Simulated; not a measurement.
Geometry relaxation, with input and output: CH4S2

System: CH4S2, SMILES CSS.
Method: B3LYP/6-31G*, RKS.

The atoms were displaced at random from an optimised geometry. Figures and captions count atoms from 1; the log counts them from 0 in places.

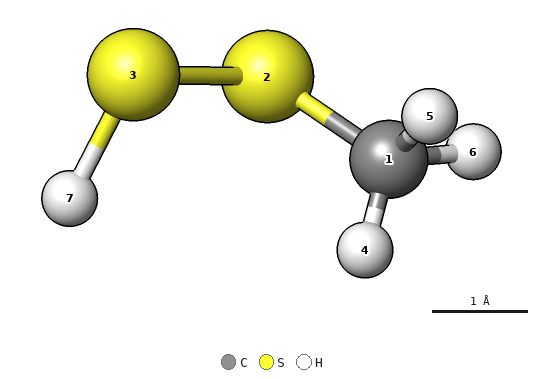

Fig. 1: The input geometry (ball-and-stick view, seen at a tilt; atoms are numbered from 1 in the order of the input).

**Input file**
```yaml
crystal:
  periodic: [false, false, false]
  atoms:
    - {symbol: C, position_ang: [-0.766946, 0.448480, -0.222283]}
    - {symbol: S, position_ang: [0.295209, 0.325996, 1.113474]}
    - {symbol: S, position_ang: [1.926012, -0.626541, 0.259559]}
    - {symbol: H, position_ang: [-1.059072, -0.453741, -0.584806]}
    - {symbol: H, position_ang: [-0.399878, 1.034310, -1.066649]}
    - {symbol: H, position_ang: [-1.632250, 1.109456, 0.116764]}
    - {symbol: H, position_ang: [1.472702, -2.042316, 0.454439]}
basis:
  gaussian: {orbitals: "6-31G*"}
hamiltonian: {xc: {name: B3LYP}}
relax: {f_tol: 0.0003}
```

Command:
```bash
dft run in.yaml --threads 1 --pin off --max-ram 3480MiB --events-out events.jsonl --progress --plain --runs-dir runs
```

**The program's output**
```
The last accepted step is kept in runs//last_step.txt (removed where the run ends without a failure and the disk answers)
Functional definition: B3LYP
  name "B3LYP"
  parameter a0 = 0.2
  parameter ax = 0.72
  parameter ac = 0.81
  exchange = (1 - a0 - ax)*slater_x + ax*b88_x + a0*exact_x
  correlation = (1 - ac)*vwn_rpa_c + ac*lyp_c
652 factors; integrals over basis functions are off by at most 3.7e-4 eV
mean field evaluation 1: about -22769.3735 eV, gradient 3.6e1 eV
mean field evaluation 2: about -22768.0595 eV, gradient 4.1e1 eV
mean field evaluation 4: about -22772.3519 eV, gradient 1.3e0 eV
mean field evaluation 8: about -22772.3690 eV, gradient 2.2e-2 eV
mean field -22772.36898027 eV, -836.8691243589 hartree, gradient 6.8e-5 eV, S^2 0.000000; 0 other end points of the search recorded, 0 dependent functions left out
the calculation of the forces begins
reference -22772.36918510 eV, -836.8691318861 hartree; 21, 21 occupied and 40, 40 virtual orbitals, 652 factors
relax step   1: F+E_penalty+E_count = -22772.36898027 eV  Δ(F+E_penalty+E_count) = +0.000e0 eV  max|allowed force component| = 4.262e0 eV/Å  Δτ_max = 0.0000 Å  (23 SCF iters, accepted)
these checks for a lower state are left out or cut short: starts, cluster_reference, orbital_swaps, neighbouring_geometries, increment
652 factors; integrals over basis functions are off by at most 3.5e-4 eV
mean field evaluation 16: about -22772.8221 eV, gradient 1.1e-1 eV
mean field -22772.83409139 eV, -836.8862168773 hartree, gradient 1.1e-5 eV, S^2 0.000000; 0 other end points of the search recorded, 0 dependent functions left out
the calculation of the forces begins
reference -22772.83429684 eV, -836.8862244275 hartree; 21, 21 occupied and 40, 40 virtual orbitals, 652 factors
relax step   2: F+E_penalty+E_count = -22772.83409139 eV  Δ(F+E_penalty+E_count) = -4.651e-1 eV  max|allowed force component| = 1.272e0 eV/Å  Δτ_max = 0.1349 Å  (28 SCF iters, accepted)
these checks for a lower state are left out or cut short: starts, cluster_reference, orbital_swaps, neighbouring_geometries, increment
652 factors; integrals over basis functions are off by at most 3.7e-4 eV
mean field -22772.91689377 eV, -836.8892598087 hartree, gradient 1.5e-5 eV, S^2 0.000000; 0 other end points of the search recorded, 0 dependent functions left out
the calculation of the forces begins
reference -22772.91709683 eV, -836.8892672711 hartree; 21, 21 occupied and 40, 40 virtual orbitals, 652 factors
relax step   3: F+E_penalty+E_count = -22772.91689377 eV  Δ(F+E_penalty+E_count) = -8.280e-2 eV  max|allowed force component| = 4.819e-1 eV/Å  Δτ_max = 0.1435 Å  (28 SCF iters, accepted)
these checks for a lower state are left out or cut short: starts, cluster_reference, orbital_swaps, neighbouring_geometries, increment
652 factors; integrals over basis functions are off by at most 3.6e-4 eV
mean field evaluation 32: about -22772.9355 eV, gradient 3.7e-5 eV
mean field -22772.93553666 eV, -836.8899449220 hartree, gradient 1.0e-5 eV, S^2 0.000000; 0 other end points of the search recorded, 0 dependent functions left out
the calculation of the forces begins
reference -22772.93574023 eV, -836.8899524032 hartree; 21, 21 occupied and 40, 40 virtual orbitals, 652 factors
relax step   4: F+E_penalty+E_count = -22772.93553666 eV  Δ(F+E_penalty+E_count) = -1.864e-2 eV  max|allowed force component| = 7.663e-2 eV/Å  Δτ_max = 0.0539 Å  (28 SCF iters, accepted)
these checks for a lower state are left out or cut short: starts, cluster_reference, orbital_swaps, neighbouring_geometries, increment
652 factors; integrals over basis functions are off by at most 3.6e-4 eV
mean field -22772.93035619 eV, -836.8897545433 hartree, gradient 1.3e-5 eV, S^2 0.000000; 0 other end points of the search recorded, 0 dependent functions left out
the calculation of the forces begins
reference -22772.93055928 eV, -836.8897620069 hartree; 21, 21 occupied and 40, 40 virtual orbitals, 652 factors
relax step   5: F+E_penalty+E_count = -22772.93035619 eV  Δ(F+E_penalty+E_count) = +5.180e-3 eV  max|allowed force component| = 1.903e-1 eV/Å  Δτ_max = 0.0330 Å  (27 SCF iters, rejected (line search))
these checks for a lower state are left out or cut short: starts, cluster_reference, orbital_swaps, neighbouring_geometries, increment
652 factors; integrals over basis functions are off by at most 3.6e-4 eV
mean field -22772.93616816 eV, -836.8899681294 hartree, gradient 1.6e-5 eV, S^2 0.000000; 0 other end points of the search recorded, 0 dependent functions left out
the calculation of the forces begins
reference -22772.93637181 eV, -836.8899756133 hartree; 21, 21 occupied and 40, 40 virtual orbitals, 652 factors
relax step   6: F+E_penalty+E_count = -22772.93616816 eV  Δ(F+E_penalty+E_count) = -6.315e-4 eV  max|allowed force component| = 3.198e-2 eV/Å  Δτ_max = 0.0165 Å  (23 SCF iters, accepted)
these checks for a lower state are left out or cut short: starts, cluster_reference, orbital_swaps, neighbouring_geometries, increment
652 factors; integrals over basis functions are off by at most 3.6e-4 eV
mean field -22772.93621333 eV, -836.8899697893 hartree, gradient 2.3e-5 eV, S^2 0.000000; 0 other end points of the search recorded, 0 dependent functions left out
the calculation of the forces begins
reference -22772.93641692 eV, -836.8899772712 hartree; 21, 21 occupied and 40, 40 virtual orbitals, 652 factors
relax step   7: F+E_penalty+E_count = -22772.93621333 eV  Δ(F+E_penalty+E_count) = -4.517e-5 eV  max|allowed force component| = 1.073e-2 eV/Å  Δτ_max = 0.0089 Å  (22 SCF iters, accepted)
these checks for a lower state are left out or cut short: starts, cluster_reference, orbital_swaps, neighbouring_geometries, increment
652 factors; integrals over basis functions are off by at most 3.6e-4 eV
mean field -22772.93623531 eV, -836.8899705970 hartree, gradient 8.4e-6 eV, S^2 0.000000; 0 other end points of the search recorded, 0 dependent functions left out
the calculation of the forces begins
reference -22772.93643896 eV, -836.8899780809 hartree; 21, 21 occupied and 40, 40 virtual orbitals, 652 factors
relax step   8: F+E_penalty+E_count = -22772.93623531 eV  Δ(F+E_penalty+E_count) = -2.198e-5 eV  max|allowed force component| = 3.623e-3 eV/Å  Δτ_max = 0.0042 Å  (22 SCF iters, accepted)
these checks for a lower state are left out or cut short: starts, cluster_reference, orbital_swaps, neighbouring_geometries, increment
652 factors; integrals over basis functions are off by at most 3.6e-4 eV
mean field evaluation 64: about -22772.9362 eV, gradient 5.0e-5 eV
mean field -22772.93623807 eV, -836.8899706984 hartree, gradient 5.0e-5 eV, S^2 0.000000; 0 other end points of the search recorded, 0 dependent functions left out
the calculation of the forces begins
reference -22772.93644171 eV, -836.8899781820 hartree; 21, 21 occupied and 40, 40 virtual orbitals, 652 factors
relax step   9: F+E_penalty+E_count = -22772.93623807 eV  Δ(F+E_penalty+E_count) = -2.758e-6 eV  max|allowed force component| = 5.853e-4 eV/Å  Δτ_max = 0.0014 Å  (19 SCF iters, accepted)
these checks for a lower state are left out or cut short: starts, cluster_reference, orbital_swaps, neighbouring_geometries, increment
652 factors; integrals over basis functions are off by at most 3.6e-4 eV
mean field -22772.93623815 eV, -836.8899707015 hartree, gradient 1.4e-5 eV, S^2 0.000000; 0 other end points of the search recorded, 0 dependent functions left out
the calculation of the forces begins
reference -22772.93644180 eV, -836.8899781852 hartree; 21, 21 occupied and 40, 40 virtual orbitals, 652 factors
relax step  10: F+E_penalty+E_count = -22772.93623815 eV  Δ(F+E_penalty+E_count) = -8.507e-8 eV  max|allowed force component| = 1.017e-3 eV/Å  Δτ_max = 0.0003 Å  (18 SCF iters, accepted)
these checks for a lower state are left out or cut short: starts, cluster_reference, orbital_swaps, neighbouring_geometries, increment
652 factors; integrals over basis functions are off by at most 3.6e-4 eV
mean field -22772.93623826 eV, -836.8899707054 hartree, gradient 1.5e-5 eV, S^2 0.000000; 0 other end points of the search recorded, 0 dependent functions left out
the calculation of the forces begins
reference -22772.93644191 eV, -836.8899781893 hartree; 21, 21 occupied and 40, 40 virtual orbitals, 652 factors
relax step  11: F+E_penalty+E_count = -22772.93623826 eV  Δ(F+E_penalty+E_count) = -1.049e-7 eV  max|allowed force component| = 8.098e-4 eV/Å  Δτ_max = 0.0003 Å  (18 SCF iters, accepted)
these checks for a lower state are left out or cut short: starts, cluster_reference, orbital_swaps, neighbouring_geometries, increment
652 factors; integrals over basis functions are off by at most 3.6e-4 eV
mean field -22772.93623833 eV, -836.8899707081 hartree, gradient 1.5e-5 eV, S^2 0.000000; 0 other end points of the search recorded, 0 dependent functions left out
the calculation of the forces begins
reference -22772.93644198 eV, -836.8899781922 hartree; 21, 21 occupied and 40, 40 virtual orbitals, 652 factors
relax step  12: F+E_penalty+E_count = -22772.93623833 eV  Δ(F+E_penalty+E_count) = -7.404e-8 eV  max|allowed force component| = 1.185e-4 eV/Å  Δτ_max = 0.0001 Å  (17 SCF iters, accepted)
```

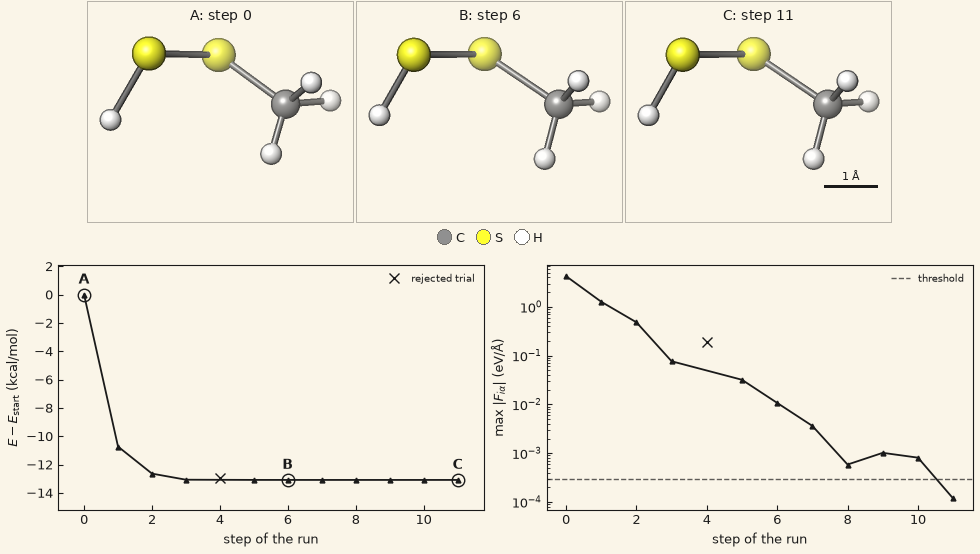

Fig. 2: Frames of the relaxation (ball-and-stick view, seen at a tilt) above the curves, on which the letters mark them (the first geometry is step 0 here and step 1 in the log).

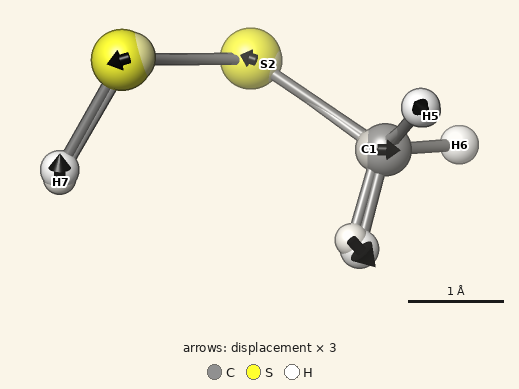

Fig. 3: Start (faint) and end (solid) with the displacements as black arrows, magnified 3 times (ball-and-stick view, seen at a tilt). The two geometries are laid on each other by the best rigid fit. After 11 geometry steps the energy has fallen by 13.1 kcal/mol. Largest force component: 4.3 eV/Å at the start, 0.00012 eV/Å at the end. The line search rejected the trial step at point 4 (counted from 0) and went back. The largest move after the best rigid fit is that of H4, 0.14 Å. Largest moves by element: H 0.14 Å, S 0.08 Å, C 0.08 Å. Among the contacts that change: S3–H7 1.499 → 1.357 Å, C1–S2 1.711 → 1.834 Å, C1–H4 1.015 → 1.093 Å, C1–H6 1.140 → 1.095 Å. Among the angles that change: H5–C1–H6 100.0° → 109.3°, S2–C1–H5 115.7° → 110.9°, H4–C1–H6 113.8° → 109.2°. (Atoms are counted from 1 in the order of the input.)

```
652 factors; integrals over basis functions are off by at most 3.6e-4 eV
mean field -22772.93623833 eV, -836.8899707081 hartree, gradient 1.5e-5 eV, S^2 0.000000; 1 other end points of the search recorded, 0 dependent functions left out
the calculation of the forces begins
reference -22772.93644198 eV, -836.8899781922 hartree; 21, 21 occupied and 40, 40 virtual orbitals, 652 factors
Total energy: -22772.93644198 eV, -836.8899781922 hartree
Atom 0 at    -0.817325     0.501747    -0.259148 Å, force    -0.000097    -0.000045    -0.000118 eV/Å
Atom 1 at     0.337290     0.302589     1.151850 Å, force     0.000073     0.000094     0.000073 eV/Å
Atom 2 at     1.958646    -0.699157     0.291395 Å, force    -0.000003     0.000077     0.000021 eV/Å
Atom 3 at    -1.197377    -0.464058    -0.600301 Å, force    -0.000076    -0.000002    -0.000090 eV/Å
Atom 4 at    -0.336007     1.031623    -1.083695 Å, force     0.000024    -0.000012     0.000045 eV/Å
Atom 5 at    -1.650052     1.102951     0.121096 Å, force     0.000053     0.000003     0.000068 eV/Å
Atom 6 at     1.540602    -1.980051     0.449301 Å, force     0.000026    -0.000114     0.000001 eV/Å
Dipole moment:    -0.321393    -0.142552    -0.230783 e Å
```

**Trajectory as extended XYZ (Å, eV, eV/Å), 12 frames, from step=1 to step=12**
```
7
Properties=species:S:1:pos:R:3:forces:R:3 step=1 energy=-22772.36898
C    -0.7669    0.4485   -0.2223   -1.7021   4.2620  -0.7976
S     0.2952    0.3260    1.1135    1.6077   0.0709   2.0458
S     1.9260   -0.6265    0.2596   -0.5071  -2.4684   0.3617
H    -1.0591   -0.4537   -0.5848   -1.3747  -2.8786  -0.9822
H    -0.3999    1.0343   -1.0666    0.5642   0.0021  -0.0936
H    -1.6322    1.1095    0.1168    0.5666  -1.1761  -0.1565
H     1.4727   -2.0423    0.4544    0.8454   2.1881  -0.3776
7
Properties=species:S:1:pos:R:3:forces:R:3 step=2 energy=-22772.83409
C    -0.8099    0.5004   -0.2440   -0.9023   1.1147  -1.1445
S     0.3067    0.3149    1.1021    0.9291  -0.2532   1.2723
S     1.9564   -0.7039    0.3144   -0.1011  -0.7046  -0.0586
H    -1.1918   -0.4377   -0.6029   -0.3335  -0.5858  -0.1575
H    -0.3782    1.0500   -1.0927    0.0635  -0.1004   0.1460
H    -1.6531    1.1219    0.1298    0.3260  -0.3762  -0.0468
H     1.6057   -2.0498    0.4637    0.0183   0.9055  -0.0109
7
Properties=species:S:1:pos:R:3:forces:R:3 step=3 energy=-22772.91689
C    -0.8007    0.4911   -0.2563   -0.3851  -0.1102  -0.4819
S     0.3336    0.2824    1.1411    0.2169   0.0960   0.2399
S     1.9827   -0.6923    0.2968   -0.1158   0.0977   0.0343
H    -1.2274   -0.4607   -0.6119    0.2431   0.1611   0.0970
H    -0.3350    1.0291   -1.0924   -0.0430  -0.0915   0.1679
H    -1.6272    1.0894    0.1379   -0.0289   0.1182   0.0048
H     1.5097   -1.9434    0.4554    0.1127  -0.2711  -0.0619
7
Properties=species:S:1:pos:R:3:forces:R:3 step=4 energy=-22772.93554
C    -0.8205    0.5028   -0.2590    0.0194  -0.0062  -0.0418
S     0.3330    0.2969    1.1477    0.0766  -0.0009   0.0736
S     1.9611   -0.7006    0.2851   -0.0665   0.0230   0.0236
H    -1.2012   -0.4629   -0.5988   -0.0142   0.0103  -0.0355
H    -0.3325    1.0334   -1.0792   -0.0306  -0.0172  -0.0247
H    -1.6522    1.1073    0.1183    0.0075  -0.0055   0.0167
H     1.5481   -1.9812    0.4564    0.0078  -0.0035  -0.0119
7
Properties=species:S:1:pos:R:3:forces:R:3 step=5 energy=-22772.93036 accepted=F
C    -0.8055    0.4938   -0.2570   -0.1903   0.1263   0.1096
S     0.3272    0.3047    1.1712    0.0354  -0.0587  -0.1871
S     1.9338   -0.6852    0.2748    0.1413  -0.0365   0.0698
H    -1.1930   -0.4695   -0.5970    0.0333  -0.0166   0.0245
H    -0.3236    1.0204   -1.0837    0.0494  -0.0139   0.0425
H    -1.6356    1.1012    0.1194   -0.0549   0.0030  -0.0605
H     1.5325   -1.9698    0.4428   -0.0141  -0.0037   0.0010
7
Properties=species:S:1:pos:R:3:forces:R:3 step=6 energy=-22772.93617
C    -0.8169    0.5011   -0.2588    0.0102   0.0110  -0.0053
S     0.3379    0.3058    1.1524    0.0196  -0.0157  -0.0045
S     1.9604   -0.6993    0.2932   -0.0320  -0.0002   0.0098
H    -1.1950   -0.4660   -0.5984    0.0003   0.0027  -0.0046
H    -0.3356    1.0317   -1.0831   -0.0060  -0.0098  -0.0013
H    -1.6509    1.1017    0.1198   -0.0007  -0.0017   0.0051
H     1.5359   -1.9794    0.4454    0.0086   0.0138   0.0008
7
Properties=species:S:1:pos:R:3:forces:R:3 step=7 energy=-22772.93621
C    -0.8171    0.5020   -0.2592   -0.0059  -0.0023   0.0042
S     0.3369    0.3017    1.1523    0.0012   0.0029  -0.0107
S     1.9568   -0.6992    0.2885    0.0065  -0.0033   0.0064
H    -1.1967   -0.4637   -0.6011   -0.0004   0.0007   0.0002
H    -0.3360    1.0325   -1.0835    0.0024   0.0002   0.0041
H    -1.6499    1.1026    0.1215   -0.0035   0.0018  -0.0014
H     1.5418   -1.9803    0.4521   -0.0004  -0.0001  -0.0028
7
Properties=species:S:1:pos:R:3:forces:R:3 step=8 energy=-22772.93624
C    -0.8171    0.5018   -0.2591    0.0012   0.0006  -0.0008
S     0.3380    0.3038    1.1515   -0.0019  -0.0012   0.0036
S     1.9587   -0.6995    0.2920    0.0018   0.0011  -0.0029
H    -1.1962   -0.4644   -0.6003   -0.0004  -0.0006   0.0000
H    -0.3364    1.0321   -1.0836   -0.0005   0.0005  -0.0017
H    -1.6505    1.1020    0.1212    0.0005   0.0003   0.0003
H     1.5393   -1.9801    0.4487   -0.0007  -0.0007   0.0015
7
Properties=species:S:1:pos:R:3:forces:R:3 step=9 energy=-22772.93624
C    -0.8172    0.5018   -0.2592   -0.0003  -0.0004  -0.0005
S     0.3376    0.3030    1.1516   -0.0001   0.0000   0.0006
S     1.9585   -0.6995    0.2911    0.0006   0.0003  -0.0001
H    -1.1967   -0.4641   -0.6005   -0.0001   0.0001  -0.0001
H    -0.3363    1.0322   -1.0836   -0.0001   0.0000  -0.0001
H    -1.6503    1.1024    0.1213    0.0001   0.0004   0.0002
H     1.5402   -1.9802    0.4498   -0.0001  -0.0004   0.0000
7
Properties=species:S:1:pos:R:3:forces:R:3 step=10 energy=-22772.93624
C    -0.8173    0.5018   -0.2591    0.0001  -0.0007  -0.0002
S     0.3375    0.3028    1.1517   -0.0001   0.0001   0.0006
S     1.9585   -0.6993    0.2912    0.0009   0.0008  -0.0002
H    -1.1970   -0.4641   -0.6004   -0.0002  -0.0005  -0.0002
H    -0.3362    1.0319   -1.0836    0.0002   0.0004  -0.0005
H    -1.6502    1.1026    0.1212   -0.0006   0.0009   0.0005
H     1.5404   -1.9801    0.4495   -0.0003  -0.0010   0.0001
7
Properties=species:S:1:pos:R:3:forces:R:3 step=11 energy=-22772.93624
C    -0.8173    0.5018   -0.2591    0.0001  -0.0002  -0.0001
S     0.3373    0.3026    1.1519    0.0001   0.0003   0.0004
S     1.9586   -0.6992    0.2914    0.0006   0.0005  -0.0001
H    -1.1973   -0.4641   -0.6003   -0.0004  -0.0006  -0.0004
H    -0.3360    1.0316   -1.0837    0.0003   0.0002  -0.0002
H    -1.6501    1.1029    0.1211   -0.0005   0.0005   0.0004
H     1.5405   -1.9800    0.4493   -0.0002  -0.0008   0.0001
7
Properties=species:S:1:pos:R:3:forces:R:3 step=12 energy=-22772.93624
C    -0.8173    0.5017   -0.2591   -0.0001   0.0000  -0.0001
S     0.3373    0.3026    1.1519    0.0001   0.0001   0.0001
S     1.9586   -0.6992    0.2914    0.0000   0.0001   0.0000
H    -1.1974   -0.4641   -0.6003   -0.0001   0.0000  -0.0001
H    -0.3360    1.0316   -1.0837    0.0000   0.0000   0.0000
H    -1.6501    1.1030    0.1211    0.0001   0.0000   0.0001
H     1.5406   -1.9801    0.4493    0.0000  -0.0001   0.0000
```

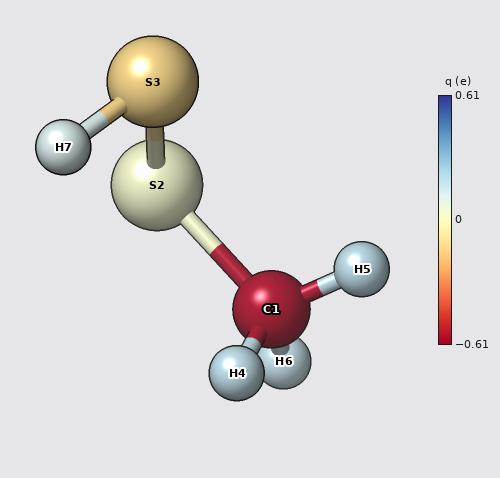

Fig. 4: Mulliken charges, as the colour of each atom (ball-and-stick view, seen at a tilt; atoms are numbered from 1 in the order of the input). By element: C −0.58, S −0.13 to +0.03 and H +0.11 to +0.20 e.

**Results in brief**

```json
{"quantity": "outcome", "value": "converged"}
{"quantity": "total energy", "value": "−836.889978 hartree"}
{"quantity": "basis functions", "value": "61"}
{"quantity": "largest force", "value": "0.000 eV/Å"}
{"quantity": "SCF solution under orbital rotations", "value": "stable"}
{"quantity": "dipole moment", "value": "2.02 D"}
{"quantity": "hardware", "value": "1 thread of AMD EPYC (Zen 5), 16 GiB of memory available, shared host"}
{"quantity": "wall time", "value": "9.3 s"}
{"quantity": "peak memory", "value": "0.14 GiB"}
```
